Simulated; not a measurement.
**Au-Os stack of (100) layers: lattice stability ahead of a resistivity run**

The plan: relax Au-Os stack of (100) layers, check its phonons, and, if the lattice is stable, compute its Eliashberg function and ρ(T).

Main program and level: unnamed code; DFT PBE, scalar-relativistic, plane waves, PAW; PAW set soft_1.

**1. The structure**

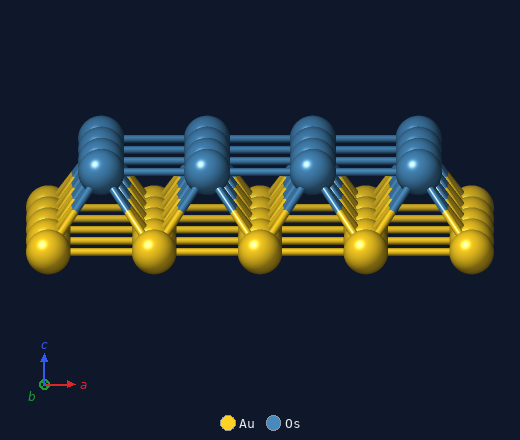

Start, viewed nearly edge on; gold yellow, osmium blue. 4×4×1 cells are drawn. Some periodic images of atoms are drawn too.

The cell holds 2 atoms: 1 Au and 1 Os. Its edges and angles: a = 2.709 Å, b = 2.709 Å, c = 12.916 Å, α = 90.0°, β = 90.0°, γ = 90.0°. Vacuum lies along c.

As a file:

```cif
data_structure
_symmetry_space_group_name_H-M 'P 1'
_symmetry_Int_Tables_number 1
_cell_length_a 2.7095
_cell_length_b 2.7095
_cell_length_c 12.9159
_cell_angle_alpha 90.000
_cell_angle_beta 90.000
_cell_angle_gamma 90.000
_cell_volume 94.82
loop_
_atom_site_label
_atom_site_type_symbol
_atom_site_fract_x
_atom_site_fract_y
_atom_site_fract_z
_atom_site_occupancy
Au1 Au 0.00000 0.00000 0.42583 1
Os2 Os 0.50000 0.50000 0.57417 1
```

**2. Rough relaxation**

The start is far from rest, so a relaxation with loose thresholds does the first part.

Input file input.yaml:

```yaml
crystal:
  lattice:
    - [2.70946, 0.0, 0.0]
    - [0.0, 2.70946, 0.0]
    - [0.0, 0.0, 12.91588]
  atoms:
    - { symbol: Au, position: [0.0, 0.0, 0.42583241] }
    - { symbol: Os, position: [0.5, 0.5, 0.57416759] }
  periodic: [true, true, false]
kpoints:
  mp_grid: { grid: [8, 8, 1] }
hamiltonian:
  xc: pbe
  pseudopotentials: { kind: paw, paw: { folder: soft_1 } }
scf:
  occupations: { method: gaussian, width: 0.1 }
output:
  forces: true
  stress: true
  eigenvalues: true
relax:
  adjacent_minimum: "off"
  f_tol: 0.05
  max_steps: 80
  cell: { stress_2d_tol: 0.02 }
```

Run with:

```
> dft run input.yaml --threads 8 --pin off --max-ram 20480MiB --backend cpu --events-out ev --progress --plain --runs-dir out
```

Numbers of over 12 decimals in the logs are rounded to 6 here.

The program printed:

```text
Warning: crystal.periodic: the lattice vector that does not repeat stood 0.000° off the slab's normal, 12.916 Å along it as the deck builds it. The run solves the slab on a vector along the normal, 27.632 Å long, with every atom where it was (on the deck's vector they left 11.00 Å outside them, and the widest stretch free of ions among them is 1.92 Å). A fractional position that the run reports is one of the run's ce [...]
The last accepted step is kept in <dir> (removed where the run ends without a failure and the disk answers)
crystal.periodic: the lattice vector that does not repeat stood 0.000° off the slab's normal, 12.916 Å along it as the deck builds it. The run solves the slab on a vector along the normal, 27.632 Å long, with every atom where it was (on the deck's vector they left 11.00 Å outside them, and the widest stretch free of ions among them is 1.92 Å). A fractional position that the run reports is one of the run's cell, which [...]
Engine: dft, aarch64-unknown-linux-gnu
Pseudopotentials: kind: paw
Pseudopotential: Au, paw, valence charge 19, recommended cutoff 420 eV (normal), soft_1/Au.paw
Pseudopotential: Os, paw, valence charge 16, recommended cutoff 420 eV (normal), soft_1/Os.paw
Functional definition: PBE
  parameter kappa = 0.804
  parameter beta = 0.066725
  exchange = pbe_x(kappa = kappa, mu = beta*pi^2/3)
  correlation = pbe_c(beta = beta)
Crystal: 2 atoms, lattice volume = 202.850 Å³
Basis set: ecut = 420 eV, 4065 PW (Γ), exchange–correlation on 40×40×384 points (8 copies of the dense FFT grid, shifted against one another)
Bands: 22, of which v1, the nominal top of the filled ones, is band 18 counted from 1 (17 counted from 0)
Symmetry: 8 space group operations
Space group: P4mm (ITA 99), of the structure as read, at distance tolerance 5.9e-5 Å
k-points: 15 of 64
Non-local potential: Au, projectors of the file, l = 0: 3, l = 1: 2, l = 2: 2, l = 3: 1
Non-local potential: Os, projectors of the file, l = 0: 3, l = 1: 2, l = 2: 2, l = 3: 1
PAW form: soft (Blöchl's): semilocal exchange-correlation on the pseudo side does not see the compensation charge
PAW one-centre angular grid: Au, 590 points (default); XC on 64 Gauss nodes
PAW one-centre angular grid: Os, 590 points (default); XC on 64 Gauss nodes
Initial density: superposition of atomic densities (neutral atoms: chi_scale 0, normalization atom)
Initial wavefunctions: pseudopotential atomic-orbital guess
Functional: x = pbe(κ = 0.804, μ = 0.219515), c = pbe(β = 0.066725)
SCF iter   1: F=—  HF=-24535.567845 eV  |F-HF|=—  |Δ(HF+E_count)|=         —  Δρ=5.67e-2  dr2=3.00e1  ethr=3.10e-3  ⟨swp⟩=12.9  Hψ=2730  notcnv=0
preconditioner: auto → LDOS  [metal: Δε(μ)=0.067 eV  Ē_g=6.848 eV  σ=0.100 eV  W_gap=0.36  n_scr=16 (ndim 8)  ℏωp=11.4 eV  f_vac=0.776  D(μ)=3.69/eV (n_scr^D=14)  β→1.0]
SCF iter   2: F=—  HF=-24534.313368 eV  |F-HF|=—  |Δ(HF+E_count)|=    1.25e0  Δρ=2.62e-2  dr2=4.95e0  ethr=3.10e-3  ⟨swp⟩=3.7  Hψ=989  notcnv=0  defer=6
SCF iter   3: F=—  HF=-24534.131803 eV  |F-HF|=—  |Δ(HF+E_count)|=   1.82e-1  Δρ=1.88e-2  dr2=1.41e0  ethr=3.10e-3  ⟨swp⟩=3.4  Hψ=932  notcnv=0  defer=5
SCF iter   4: F=—  HF=-24533.899487 eV  |F-HF|=—  |Δ(HF+E_count)|=   2.32e-1  Δρ=5.89e-3  dr2=2.72e-1  ethr=3.10e-3  ⟨swp⟩=2.5  Hψ=658  notcnv=0  defer=5
SCF iter   5: F=—  HF=-24533.882957 eV  |F-HF|=—  |Δ(HF+E_count)|=   1.65e-2  Δρ=2.49e-3  dr2=4.19e-2  ethr=7.78e-4  ⟨swp⟩=3.0  Hψ=622  notcnv=0  defer=5
SCF iter   6: F=—  HF=-24533.882948 eV  |F-HF|=—  |Δ(HF+E_count)|=   9.22e-6  Δρ=8.45e-4  dr2=1.69e-3  ethr=1.20e-4  ⟨swp⟩=2.7  Hψ=583  notcnv=0  defer=5
SCF iter   7: F=—  HF=-24533.883165 eV  |F-HF|=—  |Δ(HF+E_count)|=   2.17e-4  Δρ=4.80e-4  dr2=7.95e-4  ethr=4.82e-6  ⟨swp⟩=3.8  Hψ=820  notcnv=0  defer=5
SCF iter   8: F=—  HF=-24533.883234 eV  |F-HF|=—  |Δ(HF+E_count)|=   6.95e-5  Δρ=9.69e-5  dr2=2.82e-5  ethr=2.27e-6  ⟨swp⟩=1.9  Hψ=410  notcnv=0  defer=5
SCF iter   9: F=—  HF=-24533.883271 eV  |F-HF|=—  |Δ(HF+E_count)|=   3.70e-5  Δρ=4.53e-5  dr2=6.89e-6  ethr=8.07e-8  ⟨swp⟩=3.9  Hψ=813  notcnv=0  defer=5
SCF iter  10: F=—  HF=-24533.883270 eV  |F-HF|=—  |Δ(HF+E_count)|=   6.00e-7  Δρ=8.93e-6  dr2=1.15e-7  ethr=1.97e-8  ⟨swp⟩=3.5  Hψ=710  notcnv=0  defer=5
SCF iter  11: F=-24533.883271 eV  HF=-24533.883271 eV  |F-HF|=6.13e-9  |Δ(HF+E_count)|=   2.89e-7  Δρ=4.45e-6  dr2=4.00e-8  ethr=2.86e-10  ⟨swp⟩=16.5  Hψ=2249  notcnv=0
SCF 1 converged in 11 iterations: F = -24533.883271 eV  dr2 = 4.00e-8
  greatest PAW one-centre occupation: 1.000 electrons in one spin orbital (limit 2), on the Au atom at site 0 (counted from 0), in its partial waves of l = 0
relax step   1: F+E_penalty+E_count = -24533.88327069 eV  Δ(F+E_penalty+E_count) = +0.000e0 eV  max|allowed force component| = 1.479e0 eV/Å  Δτ_max = 0.0000 Å  P = -2.057 N/m  Ω = 202.850 Å³  fix = [c, alpha, beta]  reactions: c -0.000 N/m  (11 SCF iters, dr2 threshold 1.00e-7 eV, accepted)
Crystal: 2 atoms, lattice volume = 190.535 Å³
Basis set: ecut = 420 eV, 3745 PW (Γ), exchange–correlation on 40×40×384 points (8 copies of the dense FFT grid, shifted against one another)
Initial density: handed on by an earlier stage of this run
Initial wavefunctions: those handed on with the density
iter 1 solved again at ethr=4.76e-4 eV; its pass at ethr=3.10e-3 eV (dr2=1.67e-1 eV) is discarded
SCF iter   1: F=—  HF=-24534.196924 eV  |F-HF|=—  |Δ(HF+E_count)|=         —  Δρ=9.00e-3  dr2=1.77e-1  ethr=4.76e-4  ⟨swp⟩=2.6  Hψ=3072  notcnv=0
preconditioner: auto → LDOS  [metal: Δε(μ)=0.160 eV  Ē_g=7.203 eV  σ=0.100 eV  W_gap=0.50  n_scr=18 (ndim 8)  ℏωp=11.7 eV  f_vac=0.763  D(μ)=4.10/eV (n_scr^D=16)  β→1.0]
SCF iter   2: F=—  HF=-24534.194315 eV  |F-HF|=—  |Δ(HF+E_count)|=   2.61e-3  Δρ=6.08e-3  dr2=1.35e-1  ethr=4.76e-4  ⟨swp⟩=3.3  Hψ=743  notcnv=0
SCF iter   3: F=—  HF=-24534.174220 eV  |F-HF|=—  |Δ(HF+E_count)|=   2.01e-2  Δρ=2.25e-3  dr2=3.74e-2  ethr=3.86e-4  ⟨swp⟩=2.7  Hψ=734  notcnv=0  defer=4
SCF iter   4: F=—  HF=-24534.172554 eV  |F-HF|=—  |Δ(HF+E_count)|=   1.67e-3  Δρ=7.20e-4  dr2=4.58e-3  ethr=1.07e-4  ⟨swp⟩=2.1  Hψ=486  notcnv=0  defer=4
SCF iter   5: F=—  HF=-24534.172574 eV  |F-HF|=—  |Δ(HF+E_count)|=   2.04e-5  Δρ=2.58e-4  dr2=3.60e-4  ethr=1.31e-5  ⟨swp⟩=3.1  Hψ=614  notcnv=0  defer=4
SCF iter   6: F=—  HF=-24534.172580 eV  |F-HF|=—  |Δ(HF+E_count)|=   5.40e-6  Δρ=8.09e-5  dr2=2.12e-5  ethr=1.03e-6  ⟨swp⟩=2.9  Hψ=607  notcnv=0  defer=4
SCF iter   7: F=—  HF=-24534.172614 eV  |F-HF|=—  |Δ(HF+E_count)|=   3.43e-5  Δρ=4.32e-5  dr2=9.01e-6  ethr=6.05e-8  ⟨swp⟩=3.8  Hψ=704  notcnv=0  defer=4
[...]
SCF iter   1: F=—  HF=-24534.128648 eV  |F-HF|=—  |Δ(HF+E_count)|=         —  Δρ=3.19e-3  dr2=7.02e-2  ethr=2.00e-4  ⟨swp⟩=2.5  Hψ=2938  notcnv=0
preconditioner: auto → LDOS  [insulator: Δε(μ)=0.181 eV  Ē_g=7.638 eV  σ=0.100 eV  W_gap=0.56  n_scr=18 (ndim 8)  ℏωp=12.2 eV  f_vac=0.761  D(μ)=3.41/eV (n_scr^D=16)  ε∞_Penn≈3.5  β→1.0]
SCF iter   2: F=—  HF=-24534.122779 eV  |F-HF|=—  |Δ(HF+E_count)|=   5.87e-3  Δρ=2.81e-3  dr2=1.00e-2  ethr=2.00e-4  ⟨swp⟩=2.7  Hψ=501  notcnv=0
SCF iter   3: F=—  HF=-24534.122579 eV  |F-HF|=—  |Δ(HF+E_count)|=   2.00e-4  Δρ=1.29e-3  dr2=4.64e-3  ethr=2.86e-5  ⟨swp⟩=3.5  Hψ=724  notcnv=0  defer=2
SCF iter   4: F=—  HF=-24534.122051 eV  |F-HF|=—  |Δ(HF+E_count)|=   5.28e-4  Δρ=2.66e-4  dr2=5.08e-4  ethr=1.33e-5  ⟨swp⟩=1.7  Hψ=394  notcnv=0  defer=2
SCF iter   5: F=—  HF=-24534.122049 eV  |F-HF|=—  |Δ(HF+E_count)|=   1.50e-6  Δρ=7.34e-5  dr2=3.54e-5  ethr=1.45e-6  ⟨swp⟩=3.3  Hψ=661  notcnv=0  defer=2
SCF iter   6: F=—  HF=-24534.122083 eV  |F-HF|=—  |Δ(HF+E_count)|=   3.34e-5  Δρ=3.20e-5  dr2=1.65e-6  ethr=1.01e-7  ⟨swp⟩=3.5  Hψ=688  notcnv=0  defer=2
SCF iter   7: F=—  HF=-24534.122085 eV  |F-HF|=—  |Δ(HF+E_count)|=   2.52e-6  Δρ=1.47e-5  dr2=3.28e-7  ethr=5.71e-10  ⟨swp⟩=16.7  Hψ=2527  notcnv=0
SCF iter   8: F=-24534.122086 eV  HF=-24534.122086 eV  |F-HF|=1.01e-7  |Δ(HF+E_count)|=   2.97e-7  Δρ=2.36e-6  dr2=1.00e-8  ethr=5.71e-10  ⟨swp⟩=8.5  Hψ=1499  notcnv=0
SCF 3 converged in 8 iterations: F = -24534.122086 eV  dr2 = 1.00e-8
relax step   3: F+E_penalty+E_count = -24534.12208562 eV  Δ(F+E_penalty+E_count) = +5.053e-2 eV  max|allowed force component| = 2.125e-1 eV/Å  Δτ_max = 0.0245 Å  P = +8.205 N/m  Ω = 177.226 Å³  energy of the carried Pulay correction = +2.270e-3 eV  fix = [c, alpha, beta]  (8 SCF iters, dr2 threshold 2.00e-7 eV, rejected (line search))
[...]
relax step   4: F+E_penalty+E_count = -24534.19036618 eV  Δ(F+E_penalty+E_count) = -1.775e-2 eV  max|allowed force component| = 5.341e-3 eV/Å  Δτ_max = 0.0037 Å  P = -0.670 N/m  Ω = 186.682 Å³  energy of the carried Pulay correction = +1.398e-3 eV  fix = [c, alpha, beta]  reactions: c -0.000 N/m  (13 SCF iters, accepted)
[...]
relax step   5: F+E_penalty+E_count = -24534.19130247 eV  Δ(F+E_penalty+E_count) = -9.363e-4 eV  max|allowed force component| = 1.227e-2 eV/Å  Δτ_max = 0.0044 Å  P = +0.006 N/m  Ω = 185.677 Å³  energy of the carried Pulay correction = +1.488e-3 eV  fix = [c, alpha, beta]  reactions: c +0.000 N/m  (6 SCF iters, dr2 threshold 2.00e-7 eV, accepted)
Basis set: ecut = 420 eV, 3657 PW (Γ), exchange–correlation on 36×36×384 points (8 copies of the dense FFT grid, shifted against one another)
Initial wavefunctions: pseudopotential atomic-orbital guess (no wavefunctions were taken with the density)
iter 1 solved again at ethr=1.34e-6 eV; its pass at ethr=3.10e-3 eV (dr2=4.70e-4 eV) is discarded
SCF iter   1: F=—  HF=-24534.189882 eV  |F-HF|=—  |Δ(HF+E_count)|=         —  Δρ=1.05e-4  dr2=3.63e-6  ethr=1.34e-6  ⟨swp⟩=5.5  Hψ=4210  notcnv=0
preconditioner: auto → LDOS  [insulator: Δε(μ)=0.166 eV  Ē_g=7.345 eV  σ=0.100 eV  W_gap=0.64  n_scr=18 (ndim 8)  ℏωp=11.9 eV  f_vac=0.763  D(μ)=3.94/eV (n_scr^D=16)  ε∞_Penn≈3.6  β→1.0]
SCF iter   2: F=—  HF=-24534.189879 eV  |F-HF|=—  |Δ(HF+E_count)|=   3.40e-6  Δρ=2.76e-5  dr2=9.56e-7  ethr=1.04e-8  ⟨swp⟩=3.9  Hψ=842  notcnv=0
SCF iter   3: F=—  HF=-24534.189879 eV  |F-HF|=—  |Δ(HF+E_count)|=   1.37e-8  Δρ=1.09e-5  dr2=2.44e-7  ethr=2.73e-9  ⟨swp⟩=3.1  Hψ=762  notcnv=0
SCF iter   4: F=—  HF=-24534.189879 eV  |F-HF|=—  |Δ(HF+E_count)|=   6.30e-8  Δρ=2.54e-6  dr2=4.18e-8  ethr=6.96e-10  ⟨swp⟩=3.4  Hψ=698  notcnv=0
SCF iter   5: F=—  HF=-24534.189879 eV  |F-HF|=—  |Δ(HF+E_count)|=   5.52e-9  Δρ=1.28e-6  dr2=1.40e-8  ethr=1.19e-10  ⟨swp⟩=2.6  Hψ=645  notcnv=0
SCF iter   6: F=—  HF=-24534.189879 eV  |F-HF|=—  |Δ(HF+E_count)|=   8.79e-9  Δρ=6.23e-7  dr2=3.97e-9  ethr=4.00e-11  ⟨swp⟩=2.2  Hψ=510  notcnv=0
SCF iter   7: F=—  HF=-24534.189879 eV  |F-HF|=—  |Δ(HF+E_count)|=   4.19e-9  Δρ=2.83e-7  dr2=1.31e-10  ethr=1.13e-11  ⟨swp⟩=2.8  Hψ=466  notcnv=0
SCF iter   8: F=—  HF=-24534.189879 eV  |F-HF|=—  |Δ(HF+E_count)|=   1.37e-9  Δρ=9.31e-8  dr2=4.70e-11  ethr=1.00e-12  ⟨swp⟩=2.9  Hψ=630  notcnv=0
SCF iter   9: F=—  HF=-24534.189879 eV  |F-HF|=—  |Δ(HF+E_count)|=  5.97e-10  Δρ=3.64e-8  dr2=5.50e-12  ethr=1.00e-12  ⟨swp⟩=1.7  Hψ=416  notcnv=0
SCF iter  10: F=-24534.189879 eV  HF=-24534.189879 eV  |F-HF|=2.55e-11  |Δ(HF+E_count)|=  2.69e-10  Δρ=2.00e-8  dr2=5.55e-13  ethr=1.00e-12  ⟨swp⟩=13.1  Hψ=2288  notcnv=0
SCF 6 converged in 10 iterations: F = -24534.189879 eV  dr2 = 5.55e-13
relax step   6: F+E_penalty+E_count = -24534.18987889 eV  Δ(F+E_penalty+E_count) = +1.424e-3 eV  max|allowed force component| = 1.243e-2 eV/Å  Δτ_max = 0.0000 Å  P = +0.006 N/m  Ω = 185.677 Å³  fix = [c, alpha, beta]  reactions: c +0.000 N/m  stress off target by 6.03e-3 N/m on what of the cell is left free  SCF on the basis re-selected at this cell (its energy is not comparable with the rows above)  (10 SCF iters)
basis re-selected at this cell: Δ(F+E_penalty+E_count) = +1.424e-3 eV, ΔP = -0.000 N/m vs the last step (what re-selecting the basis moved, of the pressure what is left beyond the Pulay correction that the steps carried, after the strain that the cell walked since its last selection, with what the two solves' SCF thresholds leave and, on support functions, any second-order correction that the steps lacked; it is no measure of the basis error at this ecutwfc). The dense FFT grid was sized anew with the basis: this SCF ran on 18×18×192 points, the steps before it on 20×20×192, so part of this shift can come from that change (see relax.cell in the input reference). [rest of the remark cut]
SCF converged after 10 iterations
Free energy (F): -24534.189879 eV
Harris-Foulkes:  -24534.189879 eV  (|F-HF|=2.55e-11)
Internal energy: -24534.170174 eV  (E = F + TS)
E sigma→0 (E₀):  -24534.180027 eV
Entropy (-TS):   -0.019704 eV (-9.852 meV/atom)
Fermi energy:    -5.662907 eV
--- Per-component energies (eV) ---
  E_band       = -1260.188501
  E_kinetic    = 1066.356302
  E_local      = -93563.257445  (includes V_loc(G=0)·N_el)
  E_nonlocal   = 295.967569
  E_hartree    = 46045.144062
  E_xc         = -446.185430
  E_vxc        = -503.623996  (∫ρ·V_xc dr)
  E_paw        = -18778.784458  (= ΣΔE_a)
  E_vpaw       = -645.921214  (= ΣTr[D̂ρ^β])
  E_aug_tail   = 0.002116  (compensation charges beyond the density's cutoff)
  E_ewald      = 40846.587109
  E_smearing   = -0.019704  (= −TS)
  E_closure    = -0.000000  (closes the sum)
  Σ components = -24534.189879   (vs F -24534.189879, Δ=0.00e0)
--- Forces (eV/Å), atoms counted from 1 ---
  atom   1  Au     0.00000000    -0.00000000    -0.01242852
  atom   2  Os    -0.00000000     0.00000000     0.01242869
  max |Σ_I F_I| component: 1.68e-7 eV/Å
--- 2D stress c σ (N/m, compression-positive) ---
        0.006033       0.000000       0.000000
        0.000000       0.006033       0.000000
        0.000000       0.000000       0.000000
  P = ½ c Tr σ = 0.0060 N/m
--- Band table (eV; the first three rows and the last of 15) ---
  k-point 0: bands = [... 14 lower, -8.1956, -7.2908, -7.0408, -5.0204, -4.7014, -4.7014, -3.2466, -0.3955]
  k-point 1: bands = [... 14 lower, -8.1463, -7.3730, -6.8936, -6.0522, -4.6396, -3.7675, -3.3521, -0.0778]
  k-point 2: bands = [... 14 lower, -8.1394, -7.9823, -7.2431, -5.7203, -4.8365, -4.5072, -1.6756, 0.8427]
  k-point 14: bands = [... 14 lower, -7.6273, -5.5277, -5.3580, -1.0314, -0.3327, -0.3327, 3.3317, 3.5098]
--- Relaxed structure (5 steps of the walk, 4 accepted, 1 SCFs on fresh bases) ---
  F+E_penalty+E_count = -24534.18987889 eV   max|allowed force component| = 1.243e-2 eV/Å   (the final SCF, on the basis selected at the relaxed cell)
  cell:  # Å, volume = 185.6772 Å³
    - [2.592239, 0, 0]
    - [0, 2.592239, 0]
    - [0, 0, 27.631759]
  atoms:
    - { symbol: Au, position: [-1.3774621322242509e-17, 0, 0.192094] }
    - { symbol: Os, position: [0.5, 0.5, 0.275334] }
```

Elapsed: 8.3 s, on 8 threads of Arm Neoverse V2, shared host; peak memory 0.6 GiB; 58 s of CPU time.

Relaxation path:

```
step  energy less that of the first step (eV)  largest force component (eV/Å)  volume (Å³)
   1                                   0.0000                          1.4787       202.85
   2                                  -0.2893                          0.1366       190.54
   3                                  -0.2388                          0.2125       177.23
   4                                  -0.3071                          0.0053       186.68
   5                                  -0.3080                          0.0123       185.68
  6*                                  -0.3066                          0.0124       185.68
```

Relaxation steps marked * repeat the geometry before them on a plane-wave basis chosen anew for their cell, so energy and pressure can jump there. Relaxation step 3 was tried and not accepted.

Forces are held to the 8 operations that the run works with; a distortion that breaks them can't arise in this run.

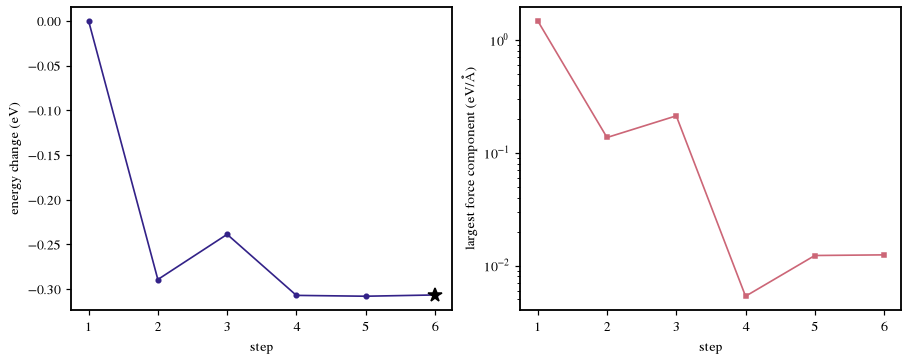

Energy and largest force along the relaxation. Stars mark steps on a basis chosen anew.

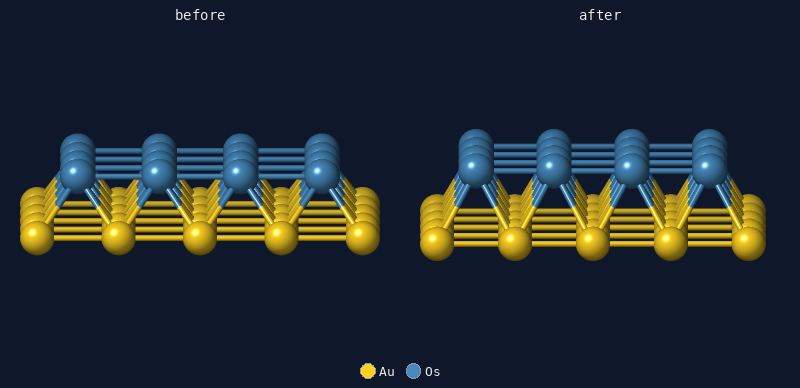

The structure before and after the relaxation, drawn at the same scale.

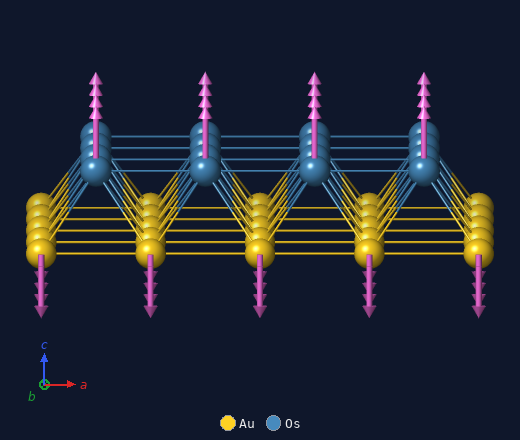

Displacements in the relaxation, exaggerated, measured against the changing cell; the longest in the cell stands for 0.19 Å. 4×4×1 cells are drawn. Some periodic images of atoms are drawn too.

```
cell as run  before  after  change
      a (Å)   2.709  2.592  -4.3 %
      b (Å)   2.709  2.592  -4.3 %
```

The atoms that moved most (Å, along periodic axes as changes of fractional coordinates times the final cell, across vacuum about the mean position):

```
atom     dx     dy      dz  length
 Au1  0.000  0.000  -0.192   0.192
 Os2  0.000  0.000   0.192   0.192
```

Final coordinates:

```
Au Os
1.0
     2.59224    0.00000    0.00000
     0.00000    2.59224    0.00000
     0.00000    0.00000   27.63176
Au Os
1 1
Direct
  0.00000 0.00000 0.19209
  0.50000 0.50000 0.27533
```

Numbers from this step:

```yaml
metallic_on_mesh: yes
gap_on_the_k_mesh: 0 eV
```

The relaxation ends with a largest force component of 0.012 eV/Å.

(Continued in part 2 of 3.)

[Logs are printed without paths, hosts, clocks, repeated set-up lines and the standing remarks that a program may print on its own settings, such as how far it seeks lower states.]

[Hosts, paths, dates, database ids (printed as entryN), source tags and the programs' standing remarks are cut or masked in the printed files.]
